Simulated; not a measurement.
**Run report: WSiH$_{6}$ClF$_{2}$, geometry relaxation**

System: WSiH$_{6}$ClF$_{2}$, multiplicity 2.
Method: UHF/def2-SVP.

It belongs to a series of runs on one base structure; here: end point A relaxed. Figures and captions count atoms from 1; the log counts them from 0 in places.

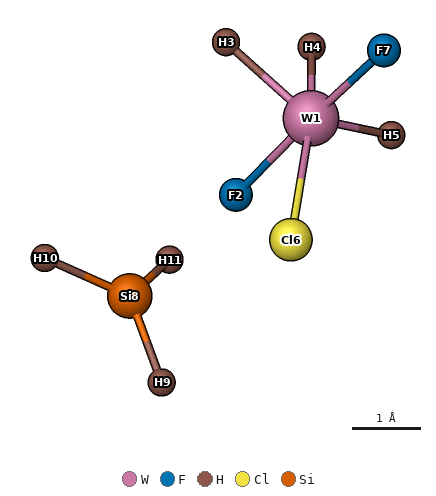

The input geometry (ball-and-stick view, seen at a tilt; atoms are numbered from 1 in the order of the input). Sticks mark near contacts.

Input
```yaml
crystal:
  periodic: [false, false, false]
  atoms:
    - { symbol: W, position_ang: [-0.000664, -0.1555, -0.180969] }
    - { symbol: F, position_ang: [-0.00353, -0.180833, 1.741609] }
    - { symbol: H, position_ang: [1.49435, 0.614199, -0.036924] }
    - { symbol: H, position_ang: [-0.000149, 1.550126, -0.014724] }
    - { symbol: H, position_ang: [-1.495384, 0.615313, -0.040788] }
    - { symbol: Cl, position_ang: [1.1e-05, -2.59613, 0.070801] }
    - { symbol: F, position_ang: [0.001269, -0.284514, -2.064659] }
    - { symbol: Si, position_ang: [0.000974, -0.064563, 4.463516] }
    - { symbol: H, position_ang: [-0.785933, -1.278911, 4.629451] }
    - { symbol: H, position_ang: [1.452082, -0.121329, 4.582417] }
    - { symbol: H, position_ang: [-0.663027, 1.232141, 4.52247] }
magnetization:
  spin_polarized: true
  initial_magnetization: 1
basis:
  gaussian: { orbitals: def2-SVP }
hamiltonian:
  xc: hf
relax:
  f_tol: 0.03
  max_steps: 50
```

Launched with:
```bash
dft run input.yaml --threads 4 --pin off --max-ram 5120MiB --backend cpu --events-out ev --progress --plain --runs-dir out
```

What the program printed
```
The last accepted step is kept in [file] (removed where the run ends without a failure and the disk answers)
Engine: dft, aarch64-unknown-linux-gnu
Functional definition: HF
  exchange = exact_x
  correlation = 0
1306 factors; integrals over basis functions are off by at most 5.9e-4 eV
mean field evaluation 1: about -27659.7609 eV, gradient 3.8e1 eV
mean field evaluation 2: about -27659.7673 eV, gradient 3.8e1 eV
mean field evaluation 4: about -27666.4847 eV, gradient 2.7e0 eV
mean field evaluation 8: about -27666.5723 eV, gradient 2.0e-1 eV
mean field evaluation 16: about -27663.9661 eV, gradient 5.8e-1 eV
mean field evaluation 32: about -27661.6579 eV, gradient 3.1e1 eV
mean field evaluation 64: about -27666.5488 eV, gradient 8.2e-1 eV
mean field evaluation 96: about -27666.5588 eV, gradient 1.2e-1 eV
mean field evaluation 128: about -27666.7429 eV, gradient 1.8e0 eV
mean field -27666.77424845 eV, -1016.7352004172 hartree, gradient 8.0e-6 eV, S^2 0.774057; 5 other end points of the search recorded, 0 dependent functions left out
the calculation of the forces begins
reference -27666.77424845 eV, -1016.7352004172 hartree; 35, 34 occupied and 91, 92 virtual orbitals, 1306 factors
relax step   1: F+E_penalty+E_count = -27666.77424845 eV  Δ(F+E_penalty+E_count) = +0.000e0 eV  max|allowed force component| = 4.212e0 eV/Å  Δτ_max = 0.0000 Å  (317 SCF iters, accepted)
these checks for a lower state are left out or cut short: starts, cluster_reference, orbital_swaps, neighbouring_geometries, increment
1306 factors; integrals over basis functions are off by at most 6.3e-4 eV
mean field evaluation 160: about -27667.7117 eV, gradient 5.8e-7 eV
mean field -27667.71165580 eV, -1016.7696495019 hartree, gradient 5.8e-7 eV, S^2 0.775712; 1 other end points of the search recorded, 0 dependent functions left out
[... from here on the field's lines of each further geometry are left out, up to the last ...]
relax step   2: F+E_penalty+E_count = -27667.71165580 eV  Δ(F+E_penalty+E_count) = -9.374e-1 eV  max|allowed force component| = 3.647e0 eV/Å  Δτ_max = 0.1948 Å  (127 SCF iters, accepted)
relax step   3: F+E_penalty+E_count = -27668.99756470 eV  Δ(F+E_penalty+E_count) = -1.286e0 eV  max|allowed force component| = 3.700e0 eV/Å  Δτ_max = 0.1925 Å  (94 SCF iters, accepted)
relax step   4: F+E_penalty+E_count = -27669.64241052 eV  Δ(F+E_penalty+E_count) = -6.448e-1 eV  max|allowed force component| = 3.091e0 eV/Å  Δτ_max = 0.1950 Å  (55 SCF iters, accepted)
relax step   5: F+E_penalty+E_count = -27669.68767009 eV  Δ(F+E_penalty+E_count) = -4.526e-2 eV  max|allowed force component| = 5.993e0 eV/Å  Δτ_max = 0.1947 Å  (50 SCF iters, accepted)
relax step   6: F+E_penalty+E_count = -27670.09418166 eV  Δ(F+E_penalty+E_count) = -4.065e-1 eV  max|allowed force component| = 5.385e-1 eV/Å  Δτ_max = 0.1170 Å  (52 SCF iters, accepted)
relax step   7: F+E_penalty+E_count = -27670.09695276 eV  Δ(F+E_penalty+E_count) = -2.771e-3 eV  max|allowed force component| = 3.968e-1 eV/Å  Δτ_max = 0.0908 Å  (55 SCF iters, accepted)
relax step   8: F+E_penalty+E_count = -27670.10723874 eV  Δ(F+E_penalty+E_count) = -1.029e-2 eV  max|allowed force component| = 1.551e-1 eV/Å  Δτ_max = 0.0761 Å  (48 SCF iters, accepted)
relax step   9: F+E_penalty+E_count = -27670.11132250 eV  Δ(F+E_penalty+E_count) = -4.084e-3 eV  max|allowed force component| = 4.583e-2 eV/Å  Δτ_max = 0.0210 Å  (45 SCF iters, accepted)
relax step  10: F+E_penalty+E_count = -27670.11257888 eV  Δ(F+E_penalty+E_count) = -1.256e-3 eV  max|allowed force component| = 5.320e-2 eV/Å  Δτ_max = 0.0182 Å  (48 SCF iters, accepted)
relax step  11: F+E_penalty+E_count = -27670.12200066 eV  Δ(F+E_penalty+E_count) = -9.422e-3 eV  max|allowed force component| = 2.432e-1 eV/Å  Δτ_max = 0.1951 Å  (52 SCF iters, accepted)
relax step  12: F+E_penalty+E_count = -27670.12556000 eV  Δ(F+E_penalty+E_count) = -3.559e-3 eV  max|allowed force component| = 2.322e-1 eV/Å  Δτ_max = 0.0647 Å  (49 SCF iters, accepted)
relax step  13: F+E_penalty+E_count = -27670.13955762 eV  Δ(F+E_penalty+E_count) = -1.400e-2 eV  max|allowed force component| = 2.544e-1 eV/Å  Δτ_max = 0.1798 Å  (53 SCF iters, accepted)
relax step  14: F+E_penalty+E_count = -27670.14994448 eV  Δ(F+E_penalty+E_count) = -1.039e-2 eV  max|allowed force component| = 3.205e-1 eV/Å  Δτ_max = 0.1951 Å  (52 SCF iters, accepted)
relax step  15: F+E_penalty+E_count = -27670.12267461 eV  Δ(F+E_penalty+E_count) = +2.727e-2 eV  max|allowed force component| = 6.835e-1 eV/Å  Δτ_max = 0.1501 Å  (59 SCF iters, rejected (line search))
relax step  16: F+E_penalty+E_count = -27670.16400859 eV  Δ(F+E_penalty+E_count) = -1.406e-2 eV  max|allowed force component| = 1.730e-1 eV/Å  Δτ_max = 0.0624 Å  (49 SCF iters, accepted)
relax step  17: F+E_penalty+E_count = -27670.16457044 eV  Δ(F+E_penalty+E_count) = -5.619e-4 eV  max|allowed force component| = 1.381e-1 eV/Å  Δτ_max = 0.0848 Å  (56 SCF iters, accepted)
relax step  18: F+E_penalty+E_count = -27670.16641727 eV  Δ(F+E_penalty+E_count) = -1.847e-3 eV  max|allowed force component| = 5.288e-2 eV/Å  Δτ_max = 0.0352 Å  (50 SCF iters, accepted)
the calculation of the forces begins
reference -27670.16667413 eV, -1016.8598697617 hartree; 35, 34 occupied and 91, 92 virtual orbitals, 1306 factors
relax step  19: F+E_penalty+E_count = -27670.16667413 eV  Δ(F+E_penalty+E_count) = -2.569e-4 eV  max|allowed force component| = 1.678e-2 eV/Å  Δτ_max = 0.0136 Å  (49 SCF iters, accepted)
1306 factors; integrals over basis functions are off by at most 5.6e-4 eV
mean field evaluation 320: about -27667.8709 eV, gradient 6.2e0 eV
mean field evaluation 352: about -27669.4944 eV, gradient 2.0e0 eV
mean field evaluation 384: about -27670.1437 eV, gradient 5.1e-1 eV
```

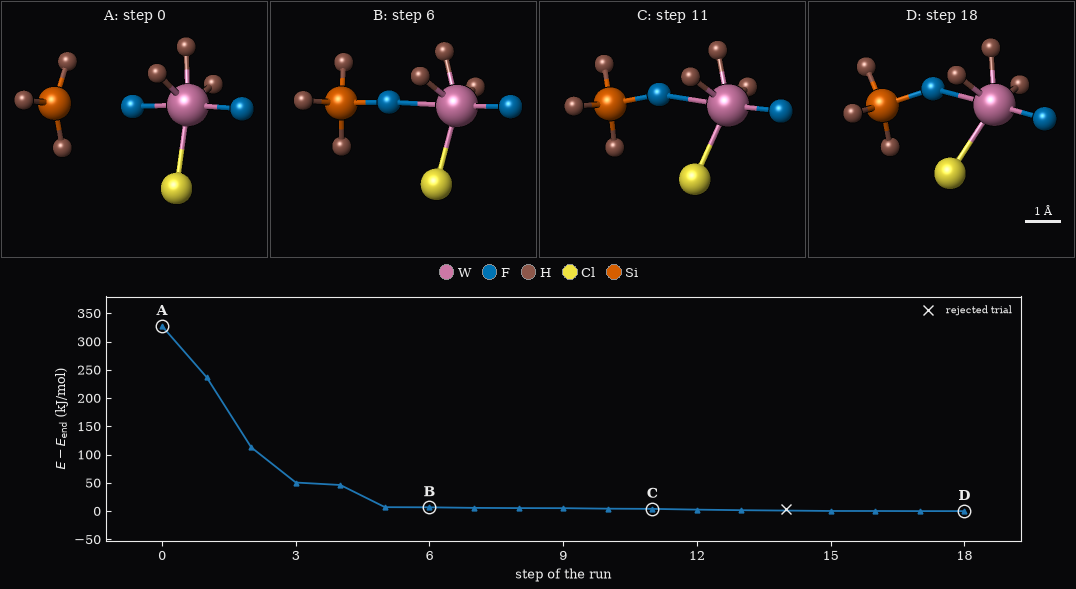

Frames of the relaxation (ball-and-stick view, seen at a tilt) above the curves, on which the letters mark them (the first geometry is step 0 here and step 1 in the log).

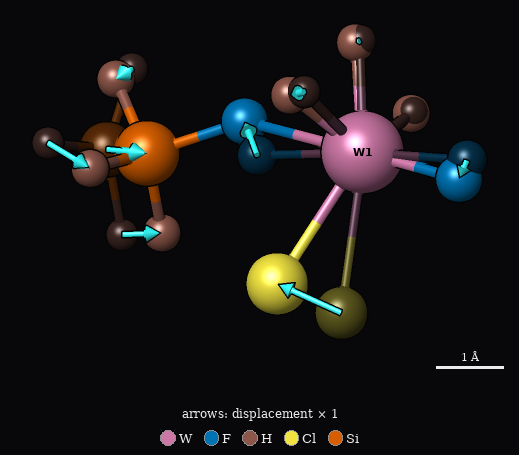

Start (faint) and end (solid) with the displacements as teal arrows, at true length (ball-and-stick view, seen at a tilt). The two geometries are laid on each other by the best rigid fit. Cl6 moves most after the best rigid fit: 1.08 Å. Largest moves by element: Cl 1.08 Å, H 0.84 Å, F 0.78 Å, Si 0.71 Å, W 0.06 Å. Among the contacts that change: F2–Si8 2.724 → 1.658 Å, W1–F2 1.923 → 2.408 Å, W1–Cl6 2.454 → 2.375 Å, W1–F7 1.888 → 1.848 Å. New bonds form: F2–Si8 (2.72 → 1.66 Å). Among the angles that change: H4–W1–Cl6 168.5° → 142.5°, H3–W1–Cl6 116.4° → 94.6°, F2–W1–H4 85.2° → 70.9°. The energy falls by 327.3 kJ/mol in 18 geometry steps. The largest force component goes from 4.2 to 0.017 eV/Å. The line search rejected the trial step at point 14 (counted from 0) and went back. (Atoms are counted from 1 in the order of the input.)

```
mean field -27670.16667413 eV, -1016.8598697617 hartree, gradient 9.2e-6 eV, S^2 0.776103; 2 other end points of the search recorded, 0 dependent functions left out
the calculation of the forces begins
reference -27670.16667413 eV, -1016.8598697617 hartree; 35, 34 occupied and 91, 92 virtual orbitals, 1306 factors
Total energy: -27670.16667413 eV, -1016.8598697617 hartree
Atom 0 at    -0.041462    -0.133266    -0.135952 Å, force    -0.002076    -0.004255     0.016781 eV/Å
Atom 1 at    -0.306485     0.370648     2.203965 Å, force    -0.006910     0.011435    -0.004336 eV/Å
Atom 2 at     1.409961     0.577785     0.286487 Å, force    -0.006873     0.010449     0.001535 eV/Å
Atom 3 at     0.003207     1.530286     0.075825 Å, force     0.009361    -0.009472    -0.004058 eV/Å
Atom 4 at    -1.541674     0.621526     0.012247 Å, force     0.000914    -0.001587     0.006086 eV/Å
Atom 5 at     0.423827    -2.186675     0.963954 Å, force    -0.002795    -0.005115    -0.016329 eV/Å
Atom 6 at    -0.001728    -0.549609    -1.935597 Å, force     0.003698    -0.000965    -0.000518 eV/Å
Atom 7 at    -0.032882    -0.143434     3.755907 Å, force     0.011508    -0.003534    -0.000906 eV/Å
Atom 8 at    -0.956081    -1.253908     4.009653 Å, force    -0.003530    -0.000239     0.001924 eV/Å
Atom 9 at     1.379641    -0.527553     3.840099 Å, force    -0.001586     0.002143     0.002528 eV/Å
Atom 10 at    -0.336326     1.024198     4.595612 Å, force    -0.001711     0.001141    -0.002706 eV/Å
Dipole moment:    -0.111716     0.222533     0.815199 e Å
```

Trajectory as extended XYZ (Å, eV, eV/Å), 9 of the 19 frames kept, from step=1 to step=19
```
11
Properties=species:S:1:pos:R:3:forces:R:3 step=1 energy=-27666.77425
W    -0.0007   -0.1555   -0.1810    0.0037   0.0265  -2.1882
F    -0.0035   -0.1808    1.7416   -0.0010   0.1155   4.2115
H     1.4944    0.6142   -0.0369   -0.0067  -0.0021   0.0037
H    -0.0001    1.5501   -0.0147   -0.0002  -0.0089  -0.0073
H    -1.4954    0.6153   -0.0408    0.0058  -0.0007   0.0027
Cl    0.0000   -2.5961    0.0708    0.0007   0.0105   0.0008
F     0.0013   -0.2845   -2.0647    0.0002  -0.0210  -0.0571
Si    0.0010   -0.0646    4.4635   -0.0054  -0.0780  -1.9643
H    -0.7859   -1.2789    4.6295    0.0004  -0.0135   0.0037
H     1.4521   -0.1213    4.5824    0.0025  -0.0143  -0.0003
H    -0.6630    1.2321    4.5225    0.0000  -0.0141  -0.0052
11
Properties=species:S:1:pos:R:3:forces:R:3 step=3 energy=-27668.99757
W    -0.0006   -0.1728   -0.0480    0.0025  -0.1849  -1.8622
F    -0.0024   -0.1411    2.0780    0.0048   0.1541   3.6999
H     1.4793    0.6223    0.0273   -0.0572  -0.0285   0.1774
H    -0.0002    1.5358    0.0613   -0.0002  -0.0600   0.3072
H    -1.4802    0.6235    0.0235    0.0574  -0.0292   0.1786
Cl    0.0003   -2.5813    0.1684    0.0010   0.1642   0.3524
F     0.0010   -0.2813   -1.9259   -0.0008   0.0940   0.6701
Si    0.0006   -0.0808    4.0766   -0.0081  -0.0679  -3.0522
H    -0.7719   -1.2662    4.4551    0.0360   0.0426  -0.1719
H     1.4270   -0.1303    4.4073   -0.0635  -0.0143  -0.1617
H    -0.6529    1.2022    4.3486    0.0280  -0.0702  -0.1375
11
Properties=species:S:1:pos:R:3:forces:R:3 step=5 energy=-27669.68767
W    -0.0002   -0.1653   -0.0845    0.0012  -0.3877  -0.7724
F    -0.0027   -0.0911    2.2481   -0.0117  -0.0325  -5.9931
H     1.4868    0.5777    0.1560   -0.0406   0.0177   0.1207
H    -0.0003    1.4653    0.3626   -0.0004  -0.0745   0.1641
H    -1.4873    0.5783    0.1531    0.0396   0.0171   0.1208
Cl    0.0023   -2.4831    0.4711    0.0038   0.3480   0.1190
F     0.0011   -0.2512   -1.9312    0.0001   0.0310   0.0319
Si   -0.0004   -0.0845    3.7618    0.0019   0.1021   5.8260
H    -0.7613   -1.2550    4.2111   -0.0246  -0.0370   0.0875
H     1.4060   -0.1392    4.1775    0.0453  -0.0108   0.1220
H    -0.6438    1.1782    4.1467   -0.0144   0.0266   0.1735
11
Properties=species:S:1:pos:R:3:forces:R:3 step=8 energy=-27670.10724
W    -0.0005   -0.1637   -0.1975   -0.0004  -0.1551  -0.1373
F    -0.0076   -0.0880    2.2031   -0.0026   0.1002   0.1065
H     1.4893    0.5347    0.1405   -0.0290   0.0498   0.0337
H    -0.0018    1.4345    0.3314    0.0003  -0.0141   0.0660
H    -1.4923    0.5333    0.1353    0.0270   0.0500   0.0320
Cl    0.0104   -2.4319    0.4525    0.0039   0.0199  -0.0219
F     0.0011   -0.2156   -2.0480    0.0001  -0.0232   0.0258
Si   -0.0009   -0.0751    3.8574   -0.0011  -0.0096  -0.1403
H    -0.7688   -1.2484    4.2871   -0.0033  -0.0078   0.0109
H     1.4090   -0.1383    4.2603    0.0052  -0.0090   0.0102
H    -0.6379    1.1884    4.2501   -0.0003  -0.0011   0.0144
11
Properties=species:S:1:pos:R:3:forces:R:3 step=10 energy=-27670.11258
W    -0.0017   -0.1704   -0.2088    0.0038   0.0532   0.0293
F    -0.0149   -0.0500    2.2051   -0.0071   0.0183   0.0151
H     1.4795    0.5388    0.1441   -0.0076  -0.0068  -0.0036
H    -0.0020    1.4226    0.3356    0.0007  -0.0277  -0.0116
H    -1.4853    0.5390    0.1355    0.0021  -0.0055  -0.0067
Cl    0.0229   -2.4279    0.4637    0.0042  -0.0011   0.0094
F     0.0003   -0.2301   -2.0579   -0.0009  -0.0165  -0.0351
Si   -0.0019   -0.0740    3.8542    0.0034  -0.0049  -0.0182
H    -0.7739   -1.2497    4.2717   -0.0015  -0.0117  -0.0078
H     1.4085   -0.1516    4.2535    0.0068  -0.0105   0.0067
H    -0.6314    1.1835    4.2755   -0.0039   0.0130   0.0224
11
Properties=species:S:1:pos:R:3:forces:R:3 step=12 energy=-27670.12556
W    -0.0161   -0.1604   -0.2462    0.0427  -0.0750   0.0159
F    -0.1045    0.1815    2.2273    0.0010  -0.0716   0.2322
H     1.4650    0.5215    0.1418   -0.0280   0.0363   0.0049
H    -0.0010    1.4545    0.2093    0.0126  -0.0150  -0.0313
H    -1.5045    0.5419    0.0894   -0.0129   0.0430  -0.0237
Cl    0.1740   -2.3357    0.6527    0.0018   0.0882  -0.0356
F    -0.0151   -0.3362   -2.0908   -0.0142  -0.0371   0.1294
Si   -0.0150   -0.0921    3.8570   -0.0061   0.1234  -0.1050
H    -0.8393   -1.2716    4.1617    0.0307   0.0543  -0.0605
H     1.4081   -0.3049    4.1781   -0.1142   0.0196  -0.0488
H    -0.5517    1.1316    4.4919    0.0866  -0.1662  -0.0775
11
Properties=species:S:1:pos:R:3:forces:R:3 step=15 energy=-27670.12267 accepted=F
W    -0.0536   -0.1477   -0.1317    0.0757   0.6835   0.0776
F    -0.2465    0.3718    2.2258   -0.0806   0.1822  -0.3159
H     1.3628    0.6731    0.2406    0.0224  -0.3821  -0.1063
H     0.0302    1.5293   -0.0048   -0.1122  -0.1111   0.0772
H    -1.5259    0.6871   -0.0125    0.0453  -0.2688   0.0142
Cl    0.4605   -2.1830    0.9901    0.0046  -0.0152  -0.0107
F    -0.0456   -0.6136   -1.9215    0.0200   0.0057   0.0461
Si   -0.0328   -0.1611    3.7716    0.1407   0.0029   0.4614
H    -0.9792   -1.2695    3.9752    0.0648   0.0997   0.0070
H     1.3820   -0.5675    3.9093   -0.2417   0.0785  -0.0353
H    -0.3519    1.0111    4.6301    0.0608  -0.2753  -0.2152
11
Properties=species:S:1:pos:R:3:forces:R:3 step=17 energy=-27670.16457
W    -0.0516   -0.1381   -0.1426    0.1381   0.0806   0.0417
F    -0.2974    0.3761    2.2069   -0.0463  -0.0093  -0.0131
H     1.3942    0.5682    0.3076   -0.0146  -0.0080  -0.0257
H    -0.0003    1.5246    0.0707   -0.0093  -0.0022   0.0199
H    -1.5529    0.6111    0.0151   -0.0187   0.0060  -0.0146
Cl    0.3981   -2.1941    0.9516   -0.0007  -0.0351   0.0134
F     0.0312   -0.5351   -1.9440   -0.0532  -0.0277  -0.0226
Si   -0.0259   -0.1388    3.7580   -0.0124   0.0115  -0.0154
H    -0.9470   -1.2520    4.0074    0.0003  -0.0047   0.0086
H     1.3873   -0.5184    3.8424    0.0109  -0.0056   0.0097
H    -0.3357    1.0266    4.5992    0.0060  -0.0054  -0.0018
11
Properties=species:S:1:pos:R:3:forces:R:3 step=19 energy=-27670.16667
W    -0.0415   -0.1333   -0.1360   -0.0021  -0.0043   0.0168
F    -0.3065    0.3706    2.2040   -0.0069   0.0114  -0.0043
H     1.4100    0.5778    0.2865   -0.0069   0.0104   0.0015
H     0.0032    1.5303    0.0758    0.0094  -0.0095  -0.0041
H    -1.5417    0.6215    0.0122    0.0009  -0.0016   0.0061
Cl    0.4238   -2.1867    0.9640   -0.0028  -0.0051  -0.0163
F    -0.0017   -0.5496   -1.9356    0.0037  -0.0010  -0.0005
Si   -0.0329   -0.1434    3.7559    0.0115  -0.0035  -0.0009
H    -0.9561   -1.2539    4.0097   -0.0035  -0.0002   0.0019
H     1.3796   -0.5276    3.8401   -0.0016   0.0021   0.0025
H    -0.3363    1.0242    4.5956   -0.0017   0.0011  -0.0027
```

Summary

| quantity | value |
| --- | --- |
| outcome | converged |
| total energy | −27670.1667 eV |
| mean-field energy | −27670.1667 eV |
| ⟨S²⟩ | 0.776 |
| largest force (length of the vector) at the end | 0.017 eV/Å |
| hardware | 4 threads of Arm Neoverse V1, 24 GiB of memory available, shared host |
| wall time | 65 s (CPU time 4 min) |
| peak memory | 0.44 GiB |
